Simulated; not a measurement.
# Molecular dynamics of BH₄SF (part 1 of 3)

System: BH₄SF.
Method: RHF/def2-SVP.

It belongs to a series of runs on one base structure; here: dynamics from the highest image of the converged band.

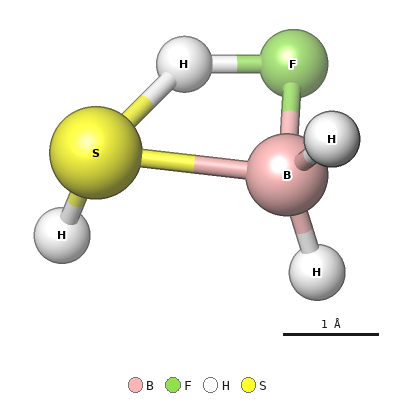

The input geometry (ball-and-stick view, seen at a tilt).

Input:
```yaml
crystal:
  periodic: [false, false, false]
  atoms:
    - { symbol: B, position_ang: [0.075785, -0.249408, -0.024892] }
    - { symbol: F, position_ang: [-0.15497, 0.011037, 1.511314] }
    - { symbol: H, position_ang: [1.131345, 0.207147, -0.341667] }
    - { symbol: H, position_ang: [-0.92737, -0.019931, -0.627811] }
    - { symbol: S, position_ang: [0.298009, -2.220499, 0.376415] }
    - { symbol: H, position_ang: [-0.968472, -2.619475, 0.227403] }
    - { symbol: H, position_ang: [0.018172, -1.138372, 1.546438] }
basis:
  gaussian: { orbitals: def2-SVP }
hamiltonian:
  xc: hf
md:
  timestep: 0.5
  n_steps: 200
  ensemble: nve
  temperature: 300.0
  initial_velocities: maxwell_boltzmann
  seed: 11525
```

Machine: 1 thread of Arm Neoverse V2, 24 GiB of memory available, shared host.

Run as:
```bash
dft run input.yaml --threads 1 --pin off --max-ram 2048MiB --backend cpu --events-out ev --progress --plain --runs-dir out
```

Log:
```
Engine: dft, aarch64-unknown-linux-gnu
Functional definition: HF
  exchange = exact_x
  correlation = 0
702 factors; integrals over basis functions are off by at most 3.3e-4 eV
mean field evaluation 1: about -14249.8709 eV, gradient 2.2e1 eV
mean field evaluation 2: about -14249.9622 eV, gradient 2.2e1 eV
mean field evaluation 4: about -14251.2889 eV, gradient 2.7e0 eV
mean field evaluation 8: about -14251.3168 eV, gradient 8.2e-5 eV
mean field -14251.31684541 eV, -523.7262341793 hartree, gradient 2.5e-5 eV, S^2 0.000000; 0 other end points of the search recorded, 0 dependent functions left out
the calculation of the forces begins
reference -14251.31684541 eV, -523.7262341793 hartree; 17, 17 occupied and 49, 49 virtual orbitals, 702 factors
md step     0: t =     0.00 fs  T =   300.0 K  F+E_penalty+E_count = -14251.31684541 eV  E_kin = 0.193890 eV  conserved = -14251.12295541 eV  (32 SCF iters)
these checks for a lower state are left out or cut short: starts, cluster_reference, orbital_swaps, neighbouring_geometries, increment
702 factors; integrals over basis functions are off by at most 3.3e-4 eV
mean field evaluation 16: about -14251.3131 eV, gradient 6.1e-3 eV
mean field -14251.31312830 eV, -523.7260975780 hartree, gradient 6.4e-5 eV, S^2 0.000000; 0 other end points of the search recorded, 0 dependent functions left out
the calculation of the forces begins
reference -14251.31312830 eV, -523.7260975780 hartree; 17, 17 occupied and 49, 49 virtual orbitals, 702 factors
md step     1: t =     0.50 fs  T =   294.3 K  F+E_penalty+E_count = -14251.31312830 eV  E_kin = 0.190220 eV  conserved = -14251.12290841 eV  (34 SCF iters)
[... from here on the SCF iterations and repeated set-up lines of each step are left out, up to the last step ...]
md step     2: t =     1.00 fs  T =   278.4 K  F+E_penalty+E_count = -14251.30269715 eV  E_kin = 0.179910 eV  conserved = -14251.12278738 eV  (34 SCF iters)
md step     3: t =     1.50 fs  T =   255.0 K  F+E_penalty+E_count = -14251.28745104 eV  E_kin = 0.164825 eV  conserved = -14251.12262593 eV  (34 SCF iters)
md step     4: t =     2.00 fs  T =   228.2 K  F+E_penalty+E_count = -14251.26994078 eV  E_kin = 0.147480 eV  conserved = -14251.12246094 eV  (34 SCF iters)
md step     5: t =     2.50 fs  T =   201.9 K  F+E_penalty+E_count = -14251.25278753 eV  E_kin = 0.130463 eV  conserved = -14251.12232414 eV  (34 SCF iters)
md step     6: t =     3.00 fs  T =   179.4 K  F+E_penalty+E_count = -14251.23817214 eV  E_kin = 0.115934 eV  conserved = -14251.12223810 eV  (33 SCF iters)
md step     7: t =     3.50 fs  T =   162.9 K  F+E_penalty+E_count = -14251.22746747 eV  E_kin = 0.105253 eV  conserved = -14251.12221459 eV  (34 SCF iters)
md step     8: t =     4.00 fs  T =   152.9 K  F+E_penalty+E_count = -14251.22104752 eV  E_kin = 0.098794 eV  conserved = -14251.12225381 eV  (34 SCF iters)
md step     9: t =     4.50 fs  T =   148.4 K  F+E_penalty+E_count = -14251.21828602 eV  E_kin = 0.095942 eV  conserved = -14251.12234447 eV  (33 SCF iters)
md step    10: t =     5.00 fs  T =   147.4 K  F+E_penalty+E_count = -14251.21774441 eV  E_kin = 0.095280 eV  conserved = -14251.12246427 eV  (34 SCF iters)
md step    11: t =     5.50 fs  T =   146.9 K  F+E_penalty+E_count = -14251.21753677 eV  E_kin = 0.094955 eV  conserved = -14251.12258189 eV  (34 SCF iters)
md step    12: t =     6.00 fs  T =   144.2 K  F+E_penalty+E_count = -14251.21583464 eV  E_kin = 0.093173 eV  conserved = -14251.12266162 eV  (34 SCF iters)
md step    13: t =     6.50 fs  T =   137.3 K  F+E_penalty+E_count = -14251.21143232 eV  E_kin = 0.088761 eV  conserved = -14251.12267170 eV  (33 SCF iters)
md step    14: t =     7.00 fs  T =   126.3 K  F+E_penalty+E_count = -14251.20423838 eV  E_kin = 0.081643 eV  conserved = -14251.12259505 eV  (34 SCF iters)
md step    15: t =     7.50 fs  T =   113.1 K  F+E_penalty+E_count = -14251.19552190 eV  E_kin = 0.073081 eV  conserved = -14251.12244051 eV  (34 SCF iters)
md step    16: t =     8.00 fs  T =   101.4 K  F+E_penalty+E_count = -14251.18775483 eV  E_kin = 0.065508 eV  conserved = -14251.12224641 eV  (34 SCF iters)
md step    17: t =     8.50 fs  T =    95.8 K  F+E_penalty+E_count = -14251.18400439 eV  E_kin = 0.061933 eV  conserved = -14251.12207135 eV  (34 SCF iters)
md step    18: t =     9.00 fs  T =   100.6 K  F+E_penalty+E_count = -14251.18702186 eV  E_kin = 0.065049 eV  conserved = -14251.12197330 eV  (54 SCF iters)
md step    19: t =     9.50 fs  T =   118.2 K  F+E_penalty+E_count = -14251.19835535 eV  E_kin = 0.076371 eV  conserved = -14251.12198430 eV  (34 SCF iters)
md step    20: t =    10.00 fs  T =   148.2 K  F+E_penalty+E_count = -14251.21786433 eV  E_kin = 0.095769 eV  conserved = -14251.12209569 eV  (34 SCF iters)
md step    21: t =    10.50 fs  T =   188.1 K  F+E_penalty+E_count = -14251.24385487 eV  E_kin = 0.121592 eV  conserved = -14251.12226335 eV  (34 SCF iters)
md step    22: t =    11.00 fs  T =   234.2 K  F+E_penalty+E_count = -14251.27376270 eV  E_kin = 0.151335 eV  conserved = -14251.12242786 eV  (34 SCF iters)
md step    23: t =    11.50 fs  T =   282.4 K  F+E_penalty+E_count = -14251.30507225 eV  E_kin = 0.182531 eV  conserved = -14251.12254172 eV  (34 SCF iters)
md step    24: t =    12.00 fs  T =   330.3 K  F+E_penalty+E_count = -14251.33608350 eV  E_kin = 0.213500 eV  conserved = -14251.12258394 eV  (34 SCF iters)
md step    25: t =    12.50 fs  T =   377.1 K  F+E_penalty+E_count = -14251.36627414 eV  E_kin = 0.243711 eV  conserved = -14251.12256331 eV  (34 SCF iters)
md step    26: t =    13.00 fs  T =   423.5 K  F+E_penalty+E_count = -14251.39620467 eV  E_kin = 0.273696 eV  conserved = -14251.12250866 eV  (36 SCF iters)
md step    27: t =    13.50 fs  T =   471.4 K  F+E_penalty+E_count = -14251.42710617 eV  E_kin = 0.304655 eV  conserved = -14251.12245083 eV  (34 SCF iters)
md step    28: t =    14.00 fs  T =   523.0 K  F+E_penalty+E_count = -14251.46040619 eV  E_kin = 0.338001 eV  conserved = -14251.12240531 eV  (35 SCF iters)
md step    29: t =    14.50 fs  T =   580.4 K  F+E_penalty+E_count = -14251.49745186 eV  E_kin = 0.375090 eV  conserved = -14251.12236224 eV  (34 SCF iters)
md step    30: t =    15.00 fs  T =   645.6 K  F+E_penalty+E_count = -14251.53957440 eV  E_kin = 0.417280 eV  conserved = -14251.12229398 eV  (36 SCF iters)
md step    31: t =    15.50 fs  T =   721.3 K  F+E_penalty+E_count = -14251.58838767 eV  E_kin = 0.466204 eV  conserved = -14251.12218333 eV  (36 SCF iters)
md step    32: t =    16.00 fs  T =   810.6 K  F+E_penalty+E_count = -14251.64592561 eV  E_kin = 0.523865 eV  conserved = -14251.12206080 eV  (35 SCF iters)
md step    33: t =    16.50 fs  T =   916.2 K  F+E_penalty+E_count = -14251.71413171 eV  E_kin = 0.592116 eV  conserved = -14251.12201557 eV  (35 SCF iters)
md step    34: t =    17.00 fs  T =  1038.9 K  F+E_penalty+E_count = -14251.79358738 eV  E_kin = 0.671434 eV  conserved = -14251.12215293 eV  (36 SCF iters)
md step    35: t =    17.50 fs  T =  1175.3 K  F+E_penalty+E_count = -14251.88210588 eV  E_kin = 0.759592 eV  conserved = -14251.12251350 eV  (36 SCF iters)
md step    36: t =    18.00 fs  T =  1317.2 K  F+E_penalty+E_count = -14251.97430703 eV  E_kin = 0.851288 eV  conserved = -14251.12301950 eV  (35 SCF iters)
md step    37: t =    18.50 fs  T =  1453.5 K  F+E_penalty+E_count = -14252.06287014 eV  E_kin = 0.939366 eV  conserved = -14251.12350402 eV  (36 SCF iters)
md step    38: t =    19.00 fs  T =  1573.9 K  F+E_penalty+E_count = -14252.14100438 eV  E_kin = 1.017197 eV  conserved = -14251.12380698 eV  (35 SCF iters)
md step    39: t =    19.50 fs  T =  1672.5 K  F+E_penalty+E_count = -14252.20477481 eV  E_kin = 1.080914 eV  conserved = -14251.12386055 eV  (35 SCF iters)
md step    40: t =    20.00 fs  T =  1749.0 K  F+E_penalty+E_count = -14252.25406032 eV  E_kin = 1.130350 eV  conserved = -14251.12371037 eV  (35 SCF iters)
md step    41: t =    20.50 fs  T =  1807.8 K  F+E_penalty+E_count = -14252.29184097 eV  E_kin = 1.168369 eV  conserved = -14251.12347152 eV  (35 SCF iters)
md step    42: t =    21.00 fs  T =  1855.4 K  F+E_penalty+E_count = -14252.32243923 eV  E_kin = 1.199176 eV  conserved = -14251.12326318 eV  (35 SCF iters)
md step    43: t =    21.50 fs  T =  1897.8 K  F+E_penalty+E_count = -14252.34969036 eV  E_kin = 1.226532 eV  conserved = -14251.12315832 eV  (36 SCF iters)
md step    44: t =    22.00 fs  T =  1938.1 K  F+E_penalty+E_count = -14252.37579341 eV  E_kin = 1.252624 eV  conserved = -14251.12316925 eV  (35 SCF iters)
md step    45: t =    22.50 fs  T =  1977.1 K  F+E_penalty+E_count = -14252.40107671 eV  E_kin = 1.277811 eV  conserved = -14251.12326547 eV  (36 SCF iters)
md step    46: t =    23.00 fs  T =  2013.1 K  F+E_penalty+E_count = -14252.42444265 eV  E_kin = 1.301043 eV  conserved = -14251.12339992 eV  (35 SCF iters)
md step    47: t =    23.50 fs  T =  2043.2 K  F+E_penalty+E_count = -14252.44409754 eV  E_kin = 1.320541 eV  conserved = -14251.12355618 eV  (35 SCF iters)
md step    48: t =    24.00 fs  T =  2064.7 K  F+E_penalty+E_count = -14252.45806807 eV  E_kin = 1.334400 eV  conserved = -14251.12366836 eV  (34 SCF iters)
md step    49: t =    24.50 fs  T =  2074.8 K  F+E_penalty+E_count = -14252.46466461 eV  E_kin = 1.340937 eV  conserved = -14251.12372810 eV  (57 SCF iters)
md step    50: t =    25.00 fs  T =  2071.5 K  F+E_penalty+E_count = -14252.46261349 eV  E_kin = 1.338833 eV  conserved = -14251.12378020 eV  (35 SCF iters)
md step    51: t =    25.50 fs  T =  2053.5 K  F+E_penalty+E_count = -14252.45097515 eV  E_kin = 1.327181 eV  conserved = -14251.12379457 eV  (35 SCF iters)
md step    52: t =    26.00 fs  T =  2020.1 K  F+E_penalty+E_count = -14252.42934535 eV  E_kin = 1.305594 eV  conserved = -14251.12375175 eV  (33 SCF iters)
md step    53: t =    26.50 fs  T =  1972.0 K  F+E_penalty+E_count = -14252.39812316 eV  E_kin = 1.274504 eV  conserved = -14251.12361880 eV  (32 SCF iters)
md step    54: t =    27.00 fs  T =  1911.9 K  F+E_penalty+E_count = -14252.35899587 eV  E_kin = 1.235634 eV  conserved = -14251.12336141 eV  (32 SCF iters)
md step    55: t =    27.50 fs  T =  1845.1 K  F+E_penalty+E_count = -14252.31545080 eV  E_kin = 1.192485 eV  conserved = -14251.12296600 eV  (33 SCF iters)
md step    56: t =    28.00 fs  T =  1780.1 K  F+E_penalty+E_count = -14252.27296451 eV  E_kin = 1.150493 eV  conserved = -14251.12247124 eV  (33 SCF iters)
md step    57: t =    28.50 fs  T =  1727.4 K  F+E_penalty+E_count = -14252.23842486 eV  E_kin = 1.116440 eV  conserved = -14251.12198523 eV  (32 SCF iters)
md step    58: t =    29.00 fs  T =  1697.2 K  F+E_penalty+E_count = -14252.21856636 eV  E_kin = 1.096908 eV  conserved = -14251.12165885 eV  (32 SCF iters)
md step    59: t =    29.50 fs  T =  1696.1 K  F+E_penalty+E_count = -14252.21781002 eV  E_kin = 1.096194 eV  conserved = -14251.12161644 eV  (33 SCF iters)
md step    60: t =    30.00 fs  T =  1724.7 K  F+E_penalty+E_count = -14252.23652679 eV  E_kin = 1.114655 eV  conserved = -14251.12187199 eV  (32 SCF iters)
md step    61: t =    30.50 fs  T =  1777.1 K  F+E_penalty+E_count = -14252.27085417 eV  E_kin = 1.148512 eV  conserved = -14251.12234185 eV  (31 SCF iters)
md step    62: t =    31.00 fs  T =  1843.3 K  F+E_penalty+E_count = -14252.31414971 eV  E_kin = 1.191337 eV  conserved = -14251.12281269 eV  (31 SCF iters)
md step    63: t =    31.50 fs  T =  1913.0 K  F+E_penalty+E_count = -14252.35955629 eV  E_kin = 1.236390 eV  conserved = -14251.12316668 eV  (32 SCF iters)
md step    64: t =    32.00 fs  T =  1978.3 K  F+E_penalty+E_count = -14252.40190577 eV  E_kin = 1.278551 eV  conserved = -14251.12335481 eV  (32 SCF iters)
md step    65: t =    32.50 fs  T =  2034.7 K  F+E_penalty+E_count = -14252.43846001 eV  E_kin = 1.315052 eV  conserved = -14251.12340844 eV  (32 SCF iters)
md step    66: t =    33.00 fs  T =  2081.2 K  F+E_penalty+E_count = -14252.46846536 eV  E_kin = 1.345073 eV  conserved = -14251.12339211 eV  (32 SCF iters)
md step    67: t =    33.50 fs  T =  2118.0 K  F+E_penalty+E_count = -14252.49220480 eV  E_kin = 1.368845 eV  conserved = -14251.12335934 eV  (32 SCF iters)
md step    68: t =    34.00 fs  T =  2145.8 K  F+E_penalty+E_count = -14252.51019169 eV  E_kin = 1.386857 eV  conserved = -14251.12333469 eV  (33 SCF iters)
md step    69: t =    34.50 fs  T =  2165.4 K  F+E_penalty+E_count = -14252.52278989 eV  E_kin = 1.399472 eV  conserved = -14251.12331787 eV  (33 SCF iters)
md step    70: t =    35.00 fs  T =  2176.9 K  F+E_penalty+E_count = -14252.53020632 eV  E_kin = 1.406908 eV  conserved = -14251.12329841 eV  (33 SCF iters)
md step    71: t =    35.50 fs  T =  2180.7 K  F+E_penalty+E_count = -14252.53264373 eV  E_kin = 1.409375 eV  conserved = -14251.12326834 eV  (34 SCF iters)
md step    72: t =    36.00 fs  T =  2177.3 K  F+E_penalty+E_count = -14252.53041669 eV  E_kin = 1.407186 eV  conserved = -14251.12323079 eV  (36 SCF iters)
md step    73: t =    36.50 fs  T =  2167.3 K  F+E_penalty+E_count = -14252.52392056 eV  E_kin = 1.400723 eV  conserved = -14251.12319743 eV  (36 SCF iters)
md step    74: t =    37.00 fs  T =  2151.2 K  F+E_penalty+E_count = -14252.51347107 eV  E_kin = 1.390289 eV  conserved = -14251.12318165 eV  (36 SCF iters)
md step    75: t =    37.50 fs  T =  2128.9 K  F+E_penalty+E_count = -14252.49912505 eV  E_kin = 1.375938 eV  conserved = -14251.12318702 eV  (36 SCF iters)
md step    76: t =    38.00 fs  T =  2100.4 K  F+E_penalty+E_count = -14252.48065543 eV  E_kin = 1.357459 eV  conserved = -14251.12319660 eV  (37 SCF iters)
md step    77: t =    38.50 fs  T =  2065.1 K  F+E_penalty+E_count = -14252.45783719 eV  E_kin = 1.334667 eV  conserved = -14251.12316971 eV  (36 SCF iters)
md step    78: t =    39.00 fs  T =  2023.9 K  F+E_penalty+E_count = -14252.43107619 eV  E_kin = 1.308022 eV  conserved = -14251.12305441 eV  (36 SCF iters)
md step    79: t =    39.50 fs  T =  1979.5 K  F+E_penalty+E_count = -14252.40217335 eV  E_kin = 1.279354 eV  conserved = -14251.12281941 eV  (36 SCF iters)
md step    80: t =    40.00 fs  T =  1937.6 K  F+E_penalty+E_count = -14252.37474467 eV  E_kin = 1.252252 eV  conserved = -14251.12249230 eV  (36 SCF iters)
md step    81: t =    40.50 fs  T =  1905.6 K  F+E_penalty+E_count = -14252.35374273 eV  E_kin = 1.231566 eV  conserved = -14251.12217627 eV  (36 SCF iters)
md step    82: t =    41.00 fs  T =  1890.6 K  F+E_penalty+E_count = -14252.34389288 eV  E_kin = 1.221884 eV  conserved = -14251.12200897 eV  (36 SCF iters)
md step    83: t =    41.50 fs  T =  1896.3 K  F+E_penalty+E_count = -14252.34762895 eV  E_kin = 1.225587 eV  conserved = -14251.12204160 eV  (35 SCF iters)
md step    84: t =    42.00 fs  T =  1921.2 K  F+E_penalty+E_count = -14252.36397630 eV  E_kin = 1.241664 eV  conserved = -14251.12231258 eV  (36 SCF iters)
md step    85: t =    42.50 fs  T =  1959.1 K  F+E_penalty+E_count = -14252.38880563 eV  E_kin = 1.266152 eV  conserved = -14251.12265327 eV  (36 SCF iters)
md step    86: t =    43.00 fs  T =  2002.2 K  F+E_penalty+E_count = -14252.41692907 eV  E_kin = 1.294013 eV  conserved = -14251.12291589 eV  (36 SCF iters)
md step    87: t =    43.50 fs  T =  2044.3 K  F+E_penalty+E_count = -14252.44425863 eV  E_kin = 1.321236 eV  conserved = -14251.12302214 eV  (36 SCF iters)
md step    88: t =    44.00 fs  T =  2082.7 K  F+E_penalty+E_count = -14252.46902841 eV  E_kin = 1.346046 eV  conserved = -14251.12298199 eV  (36 SCF iters)
md step    89: t =    44.50 fs  T =  2118.0 K  F+E_penalty+E_count = -14252.49172093 eV  E_kin = 1.368863 eV  conserved = -14251.12285768 eV  (36 SCF iters)
md step    90: t =    45.00 fs  T =  2153.0 K  F+E_penalty+E_count = -14252.51417638 eV  E_kin = 1.391458 eV  conserved = -14251.12271861 eV  (36 SCF iters)
md step    91: t =    45.50 fs  T =  2190.8 K  F+E_penalty+E_count = -14252.53854180 eV  E_kin = 1.415925 eV  conserved = -14251.12261729 eV  (36 SCF iters)
```

The run behind this (7 atoms in its input) took 1.8 min on one thread of Arm Neoverse V2. The machine was shared, and the program was a development build.
